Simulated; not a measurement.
**interstitial Ti in Si: molecular dynamics**

The plan is to see whether the interstitial stays in its void or moves on. The start is relaxed first. Runs: 180 steps of 2 fs under a Langevin thermostat at 1200 K; 250 steps of 2 fs at constant energy, with velocities drawn for 1680 K. The host cell (diamond) has 16 atoms; the extra atom is the last.

All numbers below are computed with an electronic-structure code (DFT PBE+D3(BJ), plane waves, PAW, scalar-relativistic, no spin polarisation).

## Step 1: The starting structure

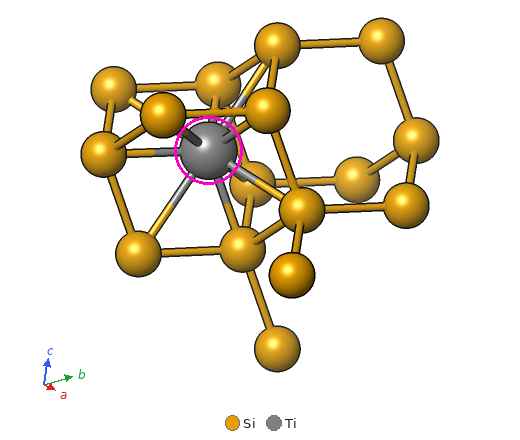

The starting structure, seen slightly off an axis (silicon amber, titanium grey). Each atom of the cell is drawn once, at one copy chosen for all pictures, so bonds across the cell's faces may be missing. Ringed: Ti17.

The coordinates stand in the first input below.

## Step 2: Preparing the start

input.yaml reads:

```yaml
accuracy: low
crystal:
  lattice:
    - [0.0, 5.43, 5.43]
    - [5.43, 0.0, 5.43]
    - [5.43, 5.43, 0.0]
  atoms:
    - { symbol: Si, position: [0.0, 0.0, 0.0] }
    - { symbol: Si, position: [0.125, 0.125, 0.125] }
    - { symbol: Si, position: [0.0, 0.0, 0.5] }
    - { symbol: Si, position: [0.125, 0.125, 0.625] }
    - { symbol: Si, position: [0.0, 0.5, 0.0] }
    - { symbol: Si, position: [0.125, 0.625, 0.125] }
    - { symbol: Si, position: [0.0, 0.5, 0.5] }
    - { symbol: Si, position: [0.125, 0.625, 0.625] }
    - { symbol: Si, position: [0.5, 0.0, 0.0] }
    - { symbol: Si, position: [0.625, 0.125, 0.125] }
    - { symbol: Si, position: [0.5, 0.0, 0.5] }
    - { symbol: Si, position: [0.625, 0.125, 0.625] }
    - { symbol: Si, position: [0.5, 0.5, 0.0] }
    - { symbol: Si, position: [0.625, 0.625, 0.125] }
    - { symbol: Si, position: [0.5, 0.5, 0.5] }
    - { symbol: Si, position: [0.625, 0.625, 0.625] }
    - { symbol: Ti, position: [0.8757156, 0.8769621, 0.3717196] }
basis:
  ecutwfc: 420.0
kpoints:
  mp_grid: { grid: [2, 2, 2] }
hamiltonian:
  xc: pbe
  dispersion: d3bj
  pseudopotentials: { kind: paw, paw: { folder: soft_1 } }
scf:
  occupations: { method: fermi_dirac, width: 0.02 }
  lower_state_search: "off"
relax:
  f_tol: 0.08
  max_steps: 25
  adjacent_minimum: "off"
```

Started as:

```bash
$ dft run input.yaml --threads 1 --pin off --max-ram 3072MiB --backend cpu --events-out ev --progress --plain --runs-dir out
```

Output:

```text
Warning: RAYON_NUM_THREADS=1 ignored (pool sized by the plan → 1); use --threads N
Engine: dft, aarch64-unknown-linux-gnu
Pseudopotentials: kind: paw
Pseudopotential: Si, paw, valence charge 4, recommended cutoff 420 eV (normal), <dir>
Pseudopotential: Ti, paw, valence charge 12, recommended cutoff 420 eV (normal), <dir>
Functional definition: PBE
  parameter kappa = 0.804
  parameter beta = 0.06672455060314922
  exchange = pbe_x(kappa = kappa, mu = beta*pi^2/3)
  correlation = pbe_c(beta = beta)
Crystal: 17 atoms, lattice volume = 320.206 Å³
Basis set: ecut = 420 eV, 6231 PW (Γ), exchange–correlation on 108×108×108 points (8 copies of the dense FFT grid, shifted against one another)
Bands: 55, of which v1, the nominal top of the filled ones, is band 38 counted from 1 (37 counted from 0)
Symmetry: 1 space group operations
Space group: P1 (ITA 1), of the structure as read, at distance tolerance 6.8e-5 Å
k-points: 8
Non-local potential: Si, projectors of the file, l = 0: 2, l = 1: 2, l = 2: 1
Non-local potential: Ti, projectors of the file, l = 0: 3, l = 1: 2, l = 2: 3, l = 3: 1
PAW form: soft (Blöchl's): semilocal exchange-correlation on the pseudo side does not see the compensation charge
PAW one-centre angular grid: Si, 110 points (default); XC on 64 Gauss nodes
PAW one-centre angular grid: Ti, 590 points (default); XC on 64 Gauss nodes
Initial density: superposition of atomic densities (chi_scale 0.1, normalization cell, long waves kept (reshape's long-wave potential 0.02 eV rms))
Initial wavefunctions: pseudopotential atomic-orbital guess
Functional: x = pbe(κ = 0.804, μ = 0.2195149727645171), c = pbe(β = 0.06672455060314922)
SCF iter   1: F=—  HF=-12683.278467 eV  |F-HF|=—  |Δ(HF+E_count)|=         —  Δρ=9.99e-2  dr2=8.73e1  ethr=3.10e-3  ⟨swp⟩=7.4  Hψ=2223  notcnv=0  defer=30
preconditioner: auto → Kerker (q_TF=auto, 2.147 Å⁻¹)  [metal: Δε(μ)=0.030 eV  Ē_g=7.614 eV  σ=0.020 eV  W_gap=0.36  n_scr=58 (ndim 8)  ℏωp=17.1 eV  f_vac=0.000  D(μ)=30.00/eV (n_scr^D=338)]
SCF iter   2: F=—  HF=-12678.103027 eV  |F-HF|=—  |Δ(HF+E_count)|=    5.18e0  Δρ=4.85e-2  dr2=2.36e1  ethr=3.10e-3  ⟨swp⟩=4.4  Hψ=975  notcnv=0  defer=64
SCF iter   3: F=—  HF=-12675.695927 eV  |F-HF|=—  |Δ(HF+E_count)|=    2.41e0  Δρ=7.06e-3  dr2=3.98e-1  ethr=3.10e-3  ⟨swp⟩=4.0  Hψ=822  notcnv=0  defer=64
SCF iter   4: F=—  HF=-12675.678378 eV  |F-HF|=—  |Δ(HF+E_count)|=   1.75e-2  Δρ=2.59e-3  dr2=3.88e-2  ethr=5.23e-4  ⟨swp⟩=3.1  Hψ=589  notcnv=0  defer=58
SCF iter   5: F=—  HF=-12675.687503 eV  |F-HF|=—  |Δ(HF+E_count)|=   9.12e-3  Δρ=9.96e-4  dr2=7.42e-3  ethr=5.11e-5  ⟨swp⟩=2.8  Hψ=659  notcnv=0  defer=58
SCF iter   6: F=—  HF=-12675.688541 eV  |F-HF|=—  |Δ(HF+E_count)|=   1.04e-3  Δρ=3.57e-4  dr2=5.78e-4  ethr=9.76e-6  ⟨swp⟩=2.6  Hψ=700  notcnv=0  defer=58
SCF iter   7: F=—  HF=-12675.688702 eV  |F-HF|=—  |Δ(HF+E_count)|=   1.62e-4  Δρ=1.81e-4  dr2=8.84e-5  ethr=7.60e-7  ⟨swp⟩=2.0  Hψ=694  notcnv=0  defer=58
SCF iter   8: F=-12675.688696 eV  HF=-12675.688695 eV  |F-HF|=5.99e-7  |Δ(HF+E_count)|=   7.36e-6  Δρ=3.25e-5  dr2=8.05e-6  ethr=1.16e-7  ⟨swp⟩=4.0  Hψ=1239  notcnv=0
SCF 1 converged in 8 iterations: F = -12675.688696 eV  dr2 = 8.05e-6
relax step   1: F+E_penalty+E_count = -12675.68869559 eV  Δ(F+E_penalty+E_count) = +0.000e0 eV  max|allowed force component| = 1.117e0 eV/Å  Δτ_max = 0.0000 Å  (8 SCF iters, dr2 threshold 1.00e-4 eV, accepted)
Initial density: handed on by an earlier stage of this run
Initial wavefunctions: those handed on with the density
iter 1 solved again at ethr=1.18e-3 eV; its pass at ethr=3.10e-3 eV (dr2=9.00e-1 eV) is discarded
SCF iter   1: F=—  HF=-12676.133770 eV  |F-HF|=—  |Δ(HF+E_count)|=         —  Δρ=9.24e-3  dr2=9.00e-1  ethr=1.18e-3  ⟨swp⟩=1.0  Hψ=1615  notcnv=0  defer=58
preconditioner: auto → Resta (q_TF=auto, 2.147 Å⁻¹)  ε∞=6.0  [insulator: Δε(μ)=0.089 eV  Ē_g=7.641 eV  σ=0.020 eV  W_gap=0.78  n_scr=58 (ndim 8)  ℏωp=17.1 eV  f_vac=0.000  D(μ)=14.53/eV (n_scr^D=136)  ε∞_Penn≈6.0]
SCF iter   2: F=—  HF=-12676.056938 eV  |F-HF|=—  |Δ(HF+E_count)|=   7.68e-2  Δρ=3.93e-3  dr2=1.53e-1  ethr=1.18e-3  ⟨swp⟩=2.0  Hψ=442  notcnv=0  defer=58
SCF iter   3: F=—  HF=-12676.041568 eV  |F-HF|=—  |Δ(HF+E_count)|=   1.54e-2  Δρ=4.32e-4  dr2=6.01e-4  ethr=2.02e-4  ⟨swp⟩=2.8  Hψ=500  notcnv=0  defer=59
SCF iter   4: F=—  HF=-12676.041720 eV  |F-HF|=—  |Δ(HF+E_count)|=   1.52e-4  Δρ=1.40e-4  dr2=1.08e-4  ethr=7.90e-7  ⟨swp⟩=2.1  Hψ=773  notcnv=0  defer=79
iter 5 did not close the SCF: its close was put off for the readings that it lacked (scf_convergence_deferred on its scf_iter line)
SCF iter   5: F=-12676.041726 eV  HF=-12676.041725 eV  |F-HF|=9.81e-7  |Δ(HF+E_count)|=   5.42e-6  Δρ=3.23e-5  dr2=6.14e-6  ethr=1.42e-7  ⟨swp⟩=2.6  Hψ=593  notcnv=0  defer=79
SCF iter   6: F=-12676.041728 eV  HF=-12676.041728 eV  |F-HF|=4.25e-8  |Δ(HF+E_count)|=   2.55e-6  Δρ=8.94e-6  dr2=4.82e-7  ethr=8.07e-9  ⟨swp⟩=1.8  Hψ=1231  notcnv=0
SCF 2 converged in 6 iterations: F = -12676.041728 eV  dr2 = 4.82e-7
relax step   2: F+E_penalty+E_count = -12676.04172792 eV  Δ(F+E_penalty+E_count) = -3.530e-1 eV  max|allowed force component| = 3.173e-1 eV/Å  Δτ_max = 0.0572 Å  (6 SCF iters, dr2 threshold 7.80e-5 eV, accepted)
SCF iter   1: F=—  HF=-12676.073215 eV  |F-HF|=—  |Δ(HF+E_count)|=         —  Δρ=2.97e-3  dr2=9.30e-2  ethr=1.36e-3  ⟨swp⟩=3.9  Hψ=759  notcnv=0  defer=58
preconditioner: auto → Resta (q_TF=auto, 2.147 Å⁻¹)  ε∞=6.1  [insulator: Δε(μ)=0.079 eV  Ē_g=7.600 eV  σ=0.020 eV  W_gap=0.75  n_scr=58 (ndim 8)  ℏωp=17.1 eV  f_vac=0.000  D(μ)=16.27/eV (n_scr^D=168)  ε∞_Penn≈6.1]
SCF iter   2: F=—  HF=-12676.067154 eV  |F-HF|=—  |Δ(HF+E_count)|=   6.06e-3  Δρ=1.31e-3  dr2=1.79e-2  ethr=1.22e-4  ⟨swp⟩=1.5  Hψ=532  notcnv=0  defer=61
SCF iter   3: F=—  HF=-12676.065461 eV  |F-HF|=—  |Δ(HF+E_count)|=   1.69e-3  Δρ=1.15e-4  dr2=1.22e-4  ethr=2.36e-5  ⟨swp⟩=2.4  Hψ=621  notcnv=0  defer=64
SCF iter   4: F=—  HF=-12676.065449 eV  |F-HF|=—  |Δ(HF+E_count)|=   1.20e-5  Δρ=4.12e-5  dr2=1.47e-5  ethr=1.60e-7  ⟨swp⟩=2.0  Hψ=604  notcnv=0  defer=64
SCF iter   5: F=—  HF=-12676.065354 eV  |F-HF|=—  |Δ(HF+E_count)|=   9.55e-5  Δρ=1.28e-5  dr2=1.48e-6  ethr=1.93e-8  ⟨swp⟩=2.5  Hψ=644  notcnv=0  defer=64
SCF iter   6: F=-12676.065354 eV  HF=-12676.065354 eV  |F-HF|=1.87e-8  |Δ(HF+E_count)|=   1.51e-7  Δρ=2.22e-6  dr2=3.47e-8  ethr=1.32e-10  ⟨swp⟩=4.0  Hψ=1698  notcnv=0
SCF 3 converged in 6 iterations: F = -12676.065354 eV  dr2 = 3.47e-8
relax step   3: F+E_penalty+E_count = -12676.06535355 eV  Δ(F+E_penalty+E_count) = -2.363e-2 eV  max|allowed force component| = 3.684e-2 eV/Å  Δτ_max = 0.0240 Å  (6 SCF iters, accepted)
SCF converged after 6 iterations
Free energy (F): -12676.065354 eV
Harris-Foulkes:  -12676.065354 eV  (|F-HF|=1.87e-8)
Internal energy: -12676.041429 eV  (E = F + TS)
E sigma→0 (E₀):  -12676.053391 eV
Entropy (-TS):   -0.023925 eV (-1.407 meV/atom)
Fermi energy:    7.590180 eV
--- Per-component energies (eV) ---
  E_band       = -107.532595
  E_kinetic    = 946.183474
  E_local      = -2115.247153  (includes V_loc(G=0)·N_el)
  E_nonlocal   = 426.966495
  E_hartree    = 875.593398
  E_xc         = -1023.381165
  E_vxc        = -914.981068  (∫ρ·V_xc dr)
  E_paw        = -9229.265853  (= ΣΔE_a)
  E_vpaw       = -201.647128  (= ΣTr[D̂ρ^β])
  E_aug_tail   = 0.000518  (compensation charges beyond the density's cutoff)
  E_ewald      = -2551.051936
  E_disp       = -5.839207  (pairwise vdW)
  E_smearing   = -0.023925  (= −TS)
  E_closure    = 0.000000  (closes the sum)
  Σ components = -12676.065354   (vs F -12676.065354, Δ=0.00e0)
--- Forces (eV/Å), atoms counted from 1 ---
  atom   1  Si     0.03485074     0.03277830    -0.03258777
  atom   2  Si    -0.00195839    -0.00111734    -0.00809611
  atom   3  Si    -0.03477450    -0.03680605    -0.02769049
  atom   4  Si     0.00010550     0.00032252    -0.00032859
  atom   5  Si    -0.00539802     0.00663072     0.00492381
  atom   6  Si     0.00619436    -0.00212151     0.00204643
  atom   7  Si     0.02809071    -0.03493018     0.03512078
  atom   8  Si     0.00186938     0.00048437    -0.00078736
  atom   9  Si     0.00682635    -0.00554856     0.00550527
  atom  10  Si    -0.00204030     0.00794387     0.00112516
  atom  11  Si    -0.03461608     0.02772519     0.03683810
  atom  12  Si    -0.00164225     0.00179135    -0.00170433
  atom  13  Si    -0.00534166    -0.00490944    -0.00661223
  atom  14  Si    -0.00002855    -0.00016295     0.00017256
  atom  15  Si     0.00437536     0.00476839    -0.00480805
  atom  16  Si     0.00178918     0.00079383    -0.00068624
  atom  17  Ti     0.00171055     0.00237580    -0.00244759
  max |Σ_I F_I| component: 1.83e-5 eV/Å
--- Relaxed structure (3 steps of the walk, 3 accepted, 0 SCFs on fresh bases) ---
  F+E_penalty+E_count = -12676.06535355 eV   max|allowed force component| = 3.684e-2 eV/Å
  atoms:
    - { symbol: Si, position: [0.004240688044210577, 0.004253392165559169, -0.01273383925185562] }
    - { symbol: Si, position: [0.12833018504751653, 0.12845397849690182, 0.12163247260254273] }
    - { symbol: Si, position: [0.004271593890429731, 0.0043111680237085505, 0.5041820816455411] }
    - { symbol: Si, position: [0.12497049052428995, 0.12499621118919442, 0.6250635454161455] }
    - { symbol: Si, position: [-0.004397780584838695, 0.5016586944178243, 0.00118549292162079] }
    - { symbol: Si, position: [0.12835613939395865, 0.6216312430581595, 0.12166822735460703] }
    - { symbol: Si, position: [0.004284183778566236, 0.4872715701020557, 0.5041642032043693] }
    - { symbol: Si, position: [0.12839994198935856, 0.621836039312121, 0.6279400776738981] }
    - { symbol: Si, position: [0.5015479856545711, -0.004272680003780643, 0.0011855725332649558] }
    - { symbol: Si, position: [0.6215869037506967, 0.12845649657629954, 0.12163565145856747] }
    - { symbol: Si, position: [0.48723712124491664, 0.004312953575678347, 0.5041806506485312] }
    - { symbol: Si, position: [0.6217728418964721, 0.12851925966634808, 0.6279354623937454] }
    - { symbol: Si, position: [0.5015640918032316, 0.5016603445579273, 0.0011853625312457927] }
    - { symbol: Si, position: [0.6250954197659172, 0.6252208034587038, 0.12460048104130583] }
    - { symbol: Si, position: [0.5015948138465518, 0.5017058641931735, 0.4951151796856531] }
    - { symbol: Si, position: [0.62182981646716, 0.6218414840099266, 0.6279403043433823] }
    - { symbol: Ti, position: [0.875031163486992, 0.8751052772001994, 0.3748386737974351] }
```

It took 20 s on 1 thread of Arm Neoverse V1, shared host; peak memory 0.55 GiB.

Relaxation path:

```
step  energy from step 1 (eV/cell)  largest force component (eV/Å)
   1                        0.0000                          1.1168
   2                       -0.3530                          0.3173
   3                       -0.3767                          0.0368
```

Step 1 is the start.

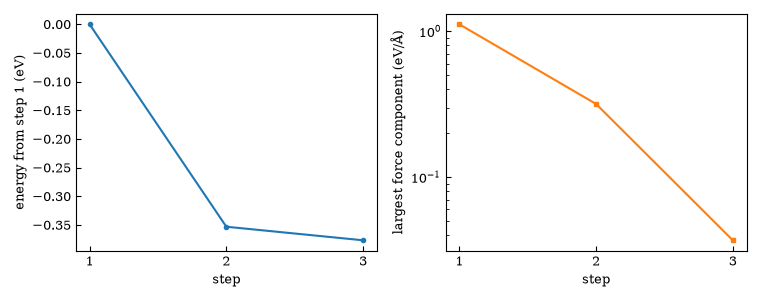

Energy and largest force along the relaxation.

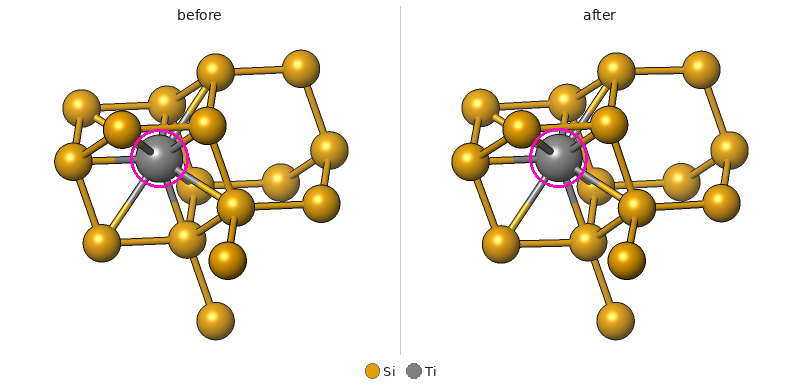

Before and after, at one scale. Each atom of the cell is drawn once, at one copy chosen for all pictures, so bonds across the cell's faces may be missing.

The largest move, 0.08 Å, is shared by several atoms, Si3 among them.

## Step 3: Run 1

180 steps of 2 fs under a Langevin thermostat at 1200 K, from the relaxed start.

input.yaml reads:

```yaml
accuracy: low
crystal:
  lattice:
    - [0.0, 5.43, 5.43]
    - [5.43, 0.0, 5.43]
    - [5.43, 5.43, 0.0]
  atoms:
    - { symbol: Si, position: [0.00424069, 0.00425339, -0.01273384] }
    - { symbol: Si, position: [0.12833019, 0.12845398, 0.12163247] }
    - { symbol: Si, position: [0.00427159, 0.00431117, 0.50418208] }
    - { symbol: Si, position: [0.12497049, 0.12499621, 0.62506355] }
    - { symbol: Si, position: [-0.00439778, 0.50165869, 0.00118549] }
    - { symbol: Si, position: [0.12835614, 0.62163124, 0.12166823] }
    - { symbol: Si, position: [0.00428418, 0.48727157, 0.5041642] }
    - { symbol: Si, position: [0.12839994, 0.62183604, 0.62794008] }
    - { symbol: Si, position: [0.50154799, -0.00427268, 0.00118557] }
    - { symbol: Si, position: [0.6215869, 0.1284565, 0.12163565] }
    - { symbol: Si, position: [0.48723712, 0.00431295, 0.50418065] }
    - { symbol: Si, position: [0.62177284, 0.12851926, 0.62793546] }
    - { symbol: Si, position: [0.50156409, 0.50166034, 0.00118536] }
    - { symbol: Si, position: [0.62509542, 0.6252208, 0.12460048] }
    - { symbol: Si, position: [0.50159481, 0.50170586, 0.49511518] }
    - { symbol: Si, position: [0.62182982, 0.62184148, 0.6279403] }
    - { symbol: Ti, position: [0.87503116, 0.87510528, 0.37483867] }
basis:
  ecutwfc: 420.0
kpoints:
  mp_grid: { grid: [2, 2, 2] }
hamiltonian:
  xc: pbe
  dispersion: d3bj
  pseudopotentials: { kind: paw, paw: { folder: soft_1 } }
scf:
  occupations: { method: fermi_dirac, width: 0.02 }
  lower_state_search: "off"
md:
  timestep: 2
  n_steps: 180
  ensemble: nvt_langevin
  temperature: 1200.0
  initial_velocities: maxwell_boltzmann
  seed: 638990
  friction: 0.02
```

Started as:

```bash
$ dft run input.yaml --threads 1 --pin off --max-ram 3072MiB --backend cpu --events-out ev --progress --plain --runs-dir out
```

Output, shortened:

```text
Warning: md: disabling space-group detection — thermal motion breaks the input geometry's symmetry, so no spatial operation reduces the k-mesh or symmetrises the density; time reversal is kept, so that k and −k are solved as one point where they differ and the mesh holds both, and exact [...]
Warning: RAYON_NUM_THREADS=1 ignored (pool sized by the plan → 1); use --threads N
[...]
[... 4 set-up lines as earlier in the session ...]
[...]
md step     9: t =    18.00 fs  T =   606.0 K  F+E_penalty+E_count = -12674.42692138 eV  E_kin = 1.331637 eV  (6 SCF iters, 3 dispersion substeps)
[...]
md step    18: t =    36.00 fs  T =   895.2 K  F+E_penalty+E_count = -12674.64780916 eV  E_kin = 1.967159 eV  (6 SCF iters, 3 dispersion substeps)
[...]
md step    27: t =    54.00 fs  T =   884.1 K  F+E_penalty+E_count = -12674.35894108 eV  E_kin = 1.942760 eV  (6 SCF iters, 3 dispersion substeps)
[...]
md step    34: t =    68.00 fs  T =  1128.0 K  F+E_penalty+E_count = -12674.28402610 eV  E_kin = 2.478765 eV  (6 SCF iters, 3 dispersion substeps)
md step    35: t =    70.00 fs  T =   991.6 K  F+E_penalty+E_count = -12674.21184269 eV  E_kin = 2.178875 eV  (6 SCF iters, 3 dispersion substeps)
```

(Continued in part 2 of 3.)
